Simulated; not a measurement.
# BeSb (element-swapped structure): how the settings move a relaxation

How sensitive is a relaxation of BeSb (element-swapped structure) to its settings? A reference run comes first, then four runs with altered input.

Computed with an electronic-structure code (reference: DFT PBE, plane waves, PAW, scalar-relativistic, no spin polarisation, unless a step's input says otherwise).

**1. Starting point**

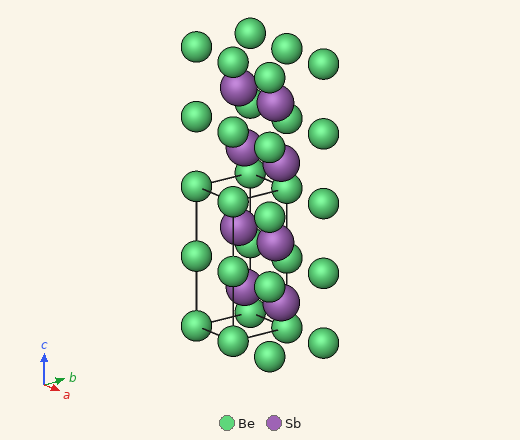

The starting structure, seen slightly off an axis (beryllium green, antimony purple). 2×1×2 cells are drawn. Atoms on the faces are drawn again on the opposite ones.

As a file:

```cif
data_structure
_symmetry_space_group_name_H-M 'P6_3/mmc'
_symmetry_Int_Tables_number 194
_cell_length_a 3.6917
_cell_length_b 3.6917
_cell_length_c 5.7596
_cell_angle_alpha 90.000
_cell_angle_beta 90.000
_cell_angle_gamma 120.000
_cell_volume 67.98
loop_
_atom_site_label
_atom_site_type_symbol
_atom_site_symmetry_multiplicity
_atom_site_Wyckoff_symbol
_atom_site_fract_x
_atom_site_fract_y
_atom_site_fract_z
_atom_site_occupancy
Be1 Be 2 a 0.00000 0.00000 0.00000 1
Sb1 Sb 2 c 0.33333 0.66667 0.25000 1
```

**2. Baseline**

input.yaml

```yaml
crystal:
  lattice:
    - [3.691679, 0.0, 0.0]
    - [-1.84584, 3.197091, 0.0]
    - [0.0, 0.0, 5.759613]
  atoms:
    - { symbol: Be, position: [0.0, 0.0, 0.0] }
    - { symbol: Be, position: [0.0, 0.0, 0.5] }
    - { symbol: Sb, position: [0.33333, 0.66667, 0.25] }
    - { symbol: Sb, position: [0.66666, 0.33333, 0.75] }
  symmetry: { tolerance: 0.0003 }
kpoints:
  mp_grid: { grid: [6, 6, 3], shift: [0, 0, 0] }
magnetization:
  spin_polarized: false
scf:
  occupations: { method: fermi_dirac, width: 0.0609 }
hamiltonian:
  pseudopotentials: { kind: paw }
  xc: pbe
basis:
  ecutwfc: 420
output:
  forces: true
  stress: true
  eigenvalues: true
relax:
  max_steps: 40
  cell: {}
```

Launch:

```bash
dft run input.yaml --threads 1 --pin off --max-ram 2560MiB --backend cpu --events-out ev --progress --plain --runs-dir out
```

The log of the run (excerpt; [...] marks lines left out):

```text
Warning: the atoms were moved onto the symmetric positions of the space group found under crystal.symmetry.tolerance 3.0e-4 (fractional; no operation is sought that the atoms, as they stand in a round, miss by more than twice it, and no atom is moved by as much as it), and the run uses [...]
Warning: RAYON_NUM_THREADS=1 ignored (pool sized by the plan → 1); use --threads N
[...]
Pseudopotentials: kind: paw
Pseudopotential: Be, paw, valence charge 2, recommended cutoff 420 eV (normal), Be.paw
Pseudopotential: Sb, paw, valence charge 15, recommended cutoff 420 eV (normal), Sb.paw
Functional definition: PBE
[...]
Crystal: 4 atoms, lattice volume = 67.979 Å³
Basis set: ecut = 420 eV, 1339 PW (Γ), exchange–correlation on 50×50×80 points (8 copies of the dense FFT grid, shifted against one another)
Bands: 21, of which v1, the nominal top of the filled ones, is band 17 counted from 1 (16 counted from 0)
Symmetry: 24 space group operations
Space group: P63/mmc (ITA 194), of the structure as read, at distance tolerance 1.2e-3 Å
k-points: 14 of 108
[...]
SCF iter   1: F=—  HF=-13152.797052 eV  |F-HF|=—  |Δ(HF+E_count)|=         —  Δρ=1.68e-3  dr2=2.05e-3  ethr=1.77e-3  ⟨swp⟩=6.4  Hψ=1481  notcnv=0
[...]
relax step   1: F+E_penalty+E_count = -13152.79520066 eV  Δ(F+E_penalty+E_count) = +0.000e0 eV  max|allowed force component| = 1.897e-16 eV/Å  Δτ_max = 0.0000 Å  P = +7.247 GPa  Ω = 67.979 Å³  (6 SCF iters, dr2 threshold 1.00e-7 eV, accepted)
[...]
relax step  11: F+E_penalty+E_count = -13153.32543938 eV  Δ(F+E_penalty+E_count) = -5.182e-5 eV  max|allowed force component| = 7.980e-17 eV/Å  Δτ_max = 0.0000 Å  P = +0.004 GPa  Ω = 73.238 Å³  stress off target by 8.41e-3 GPa  SCF on the basis re-selected at this cell (its energy is not [...]
SCF converged after 5 iterations
Free energy (F): -13153.325439 eV
[...]
E sigma→0 (E₀):  -13153.307041 eV
Entropy (-TS):   -0.036796 eV (-9.199 meV/atom)
Fermi energy:    10.117866 eV
[...]
--- Forces (eV/Å), atoms counted from 1 ---
  atom   1  Be     0.00000000    -0.00000000     0.00000000
  atom   2  Be    -0.00000000     0.00000000     0.00000000
  atom   3  Sb    -0.00000000     0.00000000     0.00000000
  atom   4  Sb     0.00000000    -0.00000000    -0.00000000
[...]
--- Stress (GPa, compression-positive) ---
        0.001056      -0.000000      -0.000000
       -0.000000       0.001056      -0.000000
       -0.000000       0.000000       0.008407
  P = ⅓ Tr σ = 0.0035 GPa (0.035 kbar)
--- Band table (eV; the first three rows and the last of 14) ---
[... band rows left out ...]
[...]
--- Relaxed structure (9 steps of the walk, 9 accepted, 2 SCFs on fresh bases) ---
  F+E_penalty+E_count = -13153.32543938 eV   max|allowed force component| = 7.980e-17 eV/Å   (the final SCF, on the basis selected at the relaxed cell)
  cell:  # Å, volume = 73.2381 Å³
    - [4.129204968144718, 3.2288782492032543e-7, -1.3888121769701454e-18]
    - [-2.0646027637014175, 3.5759962384023263, 6.9440618253521e-19]
    - [-2.166769283475526e-18, 2.4280441763653356e-32, 4.95990621056248]
  atoms:
    - { symbol: Be, position: [2.775557561562891e-17, -4.3028860509254445e-34, -2.2635909469907102e-35] }
    - { symbol: Be, position: [2.7755575615628914e-17, 7.388241458893316e-34, 0.5] }
    - { symbol: Sb, position: [0.3333333333333333, 0.6666666666666667, 0.25] }
    - { symbol: Sb, position: [0.6666666666666667, 0.3333333333333333, 0.7499999999999999] }
```

Run time: 16 s. Hardware: 1 thread of Arm Neoverse V1, shared host; peak memory 0.33 GiB.

**3. Changing settings: ecutwfc 450 eV**

input.yaml: that of step 2 with these lines changed.

```diff
@@ -21,3 +21,3 @@
 basis:
-  ecutwfc: 420
+  ecutwfc: "450 eV"
 output:
```

Launch:

```bash
dft run input.yaml --threads 1 --pin off --max-ram 2560MiB --backend cpu --events-out ev --progress --plain --runs-dir out
```

The log of the run (excerpt; [...] marks lines left out):

```text
Warning: the atoms were moved onto the symmetric positions of the space group found under crystal.symmetry.tolerance 3.0e-4 (fractional; no operation is sought that the atoms, as they stand in a round, miss by more than twice it, and no atom is moved by as much as it), and the run uses [...]
Warning: RAYON_NUM_THREADS=1 ignored (pool sized by the plan → 1); use --threads N
[...]
[... 4 set-up lines as earlier in the session ...]
[...]
Crystal: 4 atoms, lattice volume = 67.979 Å³
Basis set: ecut = 450 eV, 1459 PW (Γ), exchange–correlation on 54×54×80 points (8 copies of the dense FFT grid, shifted against one another)
Bands: 21, of which v1, the nominal top of the filled ones, is band 17 counted from 1 (16 counted from 0)
[... 2 set-up lines as earlier in the session ...]
k-points: 14 of 108
[...]
  atom   4  Sb    -0.00000000     0.00000000     0.00000000
[...]
--- Stress (GPa, compression-positive) ---
        0.000488      -0.000000       0.000000
        0.000000       0.000488      -0.000000
        0.000000      -0.000000      -0.000058
  P = ⅓ Tr σ = 0.0003 GPa (0.003 kbar)
--- Band table (eV; the first three rows and the last of 14) ---
[... band rows left out ...]
[...]
--- Relaxed structure (9 steps of the walk, 9 accepted, 2 SCFs on fresh bases) ---
  F+E_penalty+E_count = -13153.32706379 eV   max|allowed force component| = 7.401e-17 eV/Å   (the final SCF, on the basis selected at the relaxed cell)
  cell:  # Å, volume = 73.2426 Å³
    - [4.129052398457353, 3.2287589455723897e-7, -1.3836629493155061e-18]
    - [-2.0645264788474034, 3.575864109183186, 6.918315683591797e-19]
    - [-2.158735664170695e-18, 1.0877502012121759e-32, 4.960578406153319]
  atoms:
    - { symbol: Be, position: [2.775557561562891e-17, 9.967854140347137e-34, 4.828830746172584e-35] }
    - { symbol: Be, position: [2.7755575615628907e-17, -3.4857746442088364e-34, 0.4999999999999999] }
    - { symbol: Sb, position: [0.3333333333333333, 0.6666666666666666, 0.24999999999999994] }
    - { symbol: Sb, position: [0.6666666666666666, 0.3333333333333332, 0.7499999999999998] }
```

Wall time 17 s (1 thread of Arm Neoverse V1, shared host); peak memory 0.33 GiB.

Changing the cutoff leaves the energy as it was (-0.4 meV/atom).

**4. Changed: dr2_threshold 1.0e-05**

input.yaml: that of step 2 with these lines changed.

```diff
@@ -17,2 +17,3 @@
   occupations: { method: fermi_dirac, width: 0.0609 }
+  convergence: { dr2_threshold: 1.0e-05 }
 hamiltonian:
```

Launch:

```bash
dft run input.yaml --threads 1 --pin off --max-ram 2560MiB --backend cpu --events-out ev --progress --plain --runs-dir out
```

The log of the run (excerpt; [...] marks lines left out):

```text
Warning: the atoms were moved onto the symmetric positions of the space group found under crystal.symmetry.tolerance 3.0e-4 (fractional; no operation is sought that the atoms, as they stand in a round, miss by more than twice it, and no atom is moved by as much as it), and the run uses [...]
Warning: scf.convergence.dr2_threshold = 1e-5 eV is looser than this run's default, which is 1e-7 eV or tighter. The error in the forces grows as the threshold's square root, so leave the key out unless less accurate forces are enough
Warning: relax.cell: scf.convergence.dr2_threshold = 1e-5 eV is looser than the 4e-10 eV advised for a relaxation that steers and ends on the stress (1e-10 eV for each atom of the cell: 4). What an SCF threshold leaves in a stress goes as its square root, and in the free energy as the [...]
Warning: RAYON_NUM_THREADS=1 ignored (pool sized by the plan → 1); use --threads N
[...]
[... 4 set-up lines as earlier in the session ...]
[...]
Crystal: 4 atoms, lattice volume = 67.979 Å³
[...]
Entropy (-TS):   -0.036793 eV (-9.198 meV/atom)
Fermi energy:    10.117740 eV
[...]
--- Forces (eV/Å), atoms counted from 1 ---
  atom   1  Be     0.00000000    -0.00000000    -0.00000000
  atom   2  Be    -0.00000000    -0.00000000    -0.00000000
  atom   3  Sb    -0.00000000    -0.00000000    -0.00000000
  atom   4  Sb     0.00000000     0.00000000     0.00000000
[...]
--- Stress (GPa, compression-positive) ---
        0.001752       0.000000       0.000000
        0.000000       0.001752      -0.000000
        0.000000      -0.000000       0.006418
  P = ⅓ Tr σ = 0.0033 GPa (0.033 kbar)
--- Band table (eV; the first three rows and the last of 14) ---
[... band rows left out ...]
[...]
--- Relaxed structure (9 steps of the walk, 9 accepted, 2 SCFs on fresh bases) ---
  F+E_penalty+E_count = -13153.32543942 eV   max|allowed force component| = 1.203e-16 eV/Å   (the final SCF, on the basis selected at the relaxed cell)
  cell:  # Å, volume = 73.2380 Å³
    - [4.129137424994656, 3.2288254330325887e-7, -1.3881710685007188e-18]
    - [-2.064568992121813, 3.575937744321163, 6.940856282570811e-19]
    - [-2.1657690516501106e-18, 2.3374455130681215e-32, 4.960065644411361]
  atoms:
    - { symbol: Be, position: [2.775557561562891e-17, 1.0996896588736352e-34, 4.870873820293952e-35] }
    - { symbol: Be, position: [2.7755575615628907e-17, 3.0904202790739474e-35, 0.4999999999999999] }
    - { symbol: Sb, position: [0.33333333333333326, 0.6666666666666665, 0.24999999999999994] }
    - { symbol: Sb, position: [0.6666666666666667, 0.3333333333333332, 0.7499999999999998] }
```

Wall time 14 s (1 thread of Arm Neoverse V1, shared host); peak memory 0.32 GiB.

The changed convergence setting doesn't alter the result here (within 0.5 meV/atom). Cost: 38 SCF cycles against 55.

**5. Changed: dispersion d3bj**

input.yaml: that of step 2 with these lines changed.

```diff
@@ -20,2 +20,3 @@
   xc: pbe
+  dispersion: d3bj
 basis:
```

Launch:

```bash
dft run input.yaml --threads 1 --pin off --max-ram 2560MiB --backend cpu --events-out ev --progress --plain --runs-dir out
```

The log of the run (excerpt; [...] marks lines left out):

```text
Warning: the atoms were moved onto the symmetric positions of the space group found under crystal.symmetry.tolerance 3.0e-4 (fractional; no operation is sought that the atoms, as they stand in a round, miss by more than twice it, and no atom is moved by as much as it), and the run uses [...]
Warning: RAYON_NUM_THREADS=1 ignored (pool sized by the plan → 1); use --threads N
[...]
[... 4 set-up lines as earlier in the session ...]
[...]
Crystal: 4 atoms, lattice volume = 67.979 Å³
Basis set: ecut = 420 eV, 1339 PW (Γ), exchange–correlation on 50×50×80 points (8 copies of the dense FFT grid, shifted against one another)
Bands: 21, of which v1, the nominal top of the filled ones, is band 17 counted from 1 (16 counted from 0)
[... 2 set-up lines as earlier in the session ...]
k-points: 14 of 108
[...]
  atom   4  Sb    -0.00000000     0.00000000     0.00000000
[...]
--- Stress (GPa, compression-positive) ---
        0.007227       0.000000      -0.000000
        0.000000       0.007227      -0.000000
       -0.000000      -0.000000      -0.007406
  P = ⅓ Tr σ = 0.0023 GPa (0.023 kbar)
--- Band table (eV; the first three rows and the last of 14) ---
[... band rows left out ...]
[...]
--- Relaxed structure (7 steps of the walk, 7 accepted, 2 SCFs on fresh bases) ---
  F+E_penalty+E_count = -13154.99101351 eV   max|allowed force component| = 1.365e-16 eV/Å   (the final SCF, on the basis selected at the relaxed cell)
  cell:  # Å, volume = 69.6960 Å³
    - [4.076424892371223, 3.1876062755764205e-7, -3.7514934120367256e-18]
    - [-2.038212722240413, 3.530287354032412, 1.8757469600688715e-18]
    - [-5.8529301709432776e-18, 2.245431245656888e-32, 4.843039662934058]
  atoms:
    - { symbol: Be, position: [2.775557561562891e-17, -3.968942799536218e-34, -2.1769876567697827e-37] }
    - { symbol: Be, position: [2.775557561562891e-17, 2.469209109820608e-34, 0.49999999999999994] }
    - { symbol: Sb, position: [0.33333333333333337, 0.6666666666666665, 0.24999999999999997] }
    - { symbol: Sb, position: [0.6666666666666667, 0.3333333333333332, 0.7499999999999999] }
```

Wall time 12 s (1 thread of Arm Neoverse V1, shared host); peak memory 0.33 GiB.

The energy moves by -416.4 meV/atom, nearly all of it the dispersion term itself (-427.0 meV/atom); that offset belongs to the model and is no gain or loss of stability; the final volume goes from 73.24 to 69.70 Å³.

**6. Variant: eigensolver.kind davidson, basis.precision f64**

input.yaml: that of step 2 with these lines changed.

```diff
@@ -17,2 +17,3 @@
   occupations: { method: fermi_dirac, width: 0.0609 }
+  eigensolver: { kind: davidson }
 hamiltonian:
@@ -22,2 +23,3 @@
   ecutwfc: 420
+  precision: f64
 output:
```

Launch:

```bash
dft run input.yaml --threads 1 --pin off --max-ram 2560MiB --backend cpu --events-out ev --progress --plain --runs-dir out
```

The log of the run (excerpt; [...] marks lines left out):

```text
Warning: the atoms were moved onto the symmetric positions of the space group found under crystal.symmetry.tolerance 3.0e-4 (fractional; no operation is sought that the atoms, as they stand in a round, miss by more than twice it, and no atom is moved by as much as it), and the run uses [...]
Warning: RAYON_NUM_THREADS=1 ignored (pool sized by the plan → 1); use --threads N
[...]
[... 4 set-up lines as earlier in the session ...]
[...]
Crystal: 4 atoms, lattice volume = 67.979 Å³
Basis set: ecut = 420 eV, 1339 PW (Γ), exchange–correlation on 50×50×80 points (8 copies of the dense FFT grid, shifted against one another)
Bands: 21, of which v1, the nominal top of the filled ones, is band 17 counted from 1 (16 counted from 0)
[... 2 set-up lines as earlier in the session ...]
k-points: 14 of 108
[...]
  atom   3  Sb     0.00000000    -0.00000000     0.00000000
  atom   4  Sb    -0.00000000     0.00000000    -0.00000000
[...]
--- Stress (GPa, compression-positive) ---
        0.001127      -0.000000       0.000000
       -0.000000       0.001127      -0.000000
        0.000000       0.000000       0.008219
  P = ⅓ Tr σ = 0.0035 GPa (0.035 kbar)
--- Band table (eV; the first three rows and the last of 14) ---
[... band rows left out ...]
[...]
--- Relaxed structure (9 steps of the walk, 9 accepted, 2 SCFs on fresh bases) ---
  F+E_penalty+E_count = -13153.32543938 eV   max|allowed force component| = 2.776e-17 eV/Å   (the final SCF, on the basis selected at the relaxed cell)
  cell:  # Å, volume = 73.2381 Å³
    - [4.129195970646482, 3.2288712134864505e-7, -1.3886745771263307e-18]
    - [-2.0645982649516905, 3.5759884463406357, 6.94337382603972e-19]
    - [-2.1665546056955257e-18, 2.717959898916435e-34, 4.959931849973068]
  atoms:
    - { symbol: Be, position: [2.775557561562891e-17, 2.1319353293688417e-34, -4.691408400338989e-35] }
    - { symbol: Be, position: [2.775557561562891e-17, -7.688457521648077e-34, 0.5] }
    - { symbol: Sb, position: [0.33333333333333337, 0.6666666666666665, 0.25] }
    - { symbol: Sb, position: [0.6666666666666669, 0.33333333333333326, 0.75] }
```

Run time: 18 s. Hardware: 1 thread of Arm Neoverse V1, shared host; peak memory 0.32 GiB.

With the changed solver and arithmetic precision the energy agrees within 0.5 meV/atom. Cost: 58 SCF cycles against 55.

**7. All runs together**

| run | ending | energy change | pressure (GPa) | gap (eV) | force (eV/Å) | cycles | time |
| --- | --- | --- | --- | --- | --- | --- | --- |
| reference | converged | 0 | 0.0 | 0.00 | 0.00 | 55 | 16 s |
| 1: ecutwfc 450 eV | converged | -0.4 meV/atom | 0.0 | 0.00 | 0.00 | 55 | 17 s |
| 2: dr2_threshold 1.0e-05 | converged | 0.0 meV/atom | 0.0 | 0.00 | 0.00 | 38 | 14 s |
| 3: dispersion d3bj | converged | -416.4 meV/atom (offset of the dispersion model) | 0.0 | 0.00 | 0.00 | 45 | 12 s |
| 4: eigensolver.kind davidson, basis.precision f64 | converged | 0.0 meV/atom | 0.0 | 0.00 | 0.00 | 58 | 18 s |

**Reading.** Of the converged runs whose energies compare with the reference's, «ecutwfc 450 eV» moves the energy most (-0.4 meV/atom).

Caveats on the reference run: its mesh is coarse for a cell with so small a gap or none.
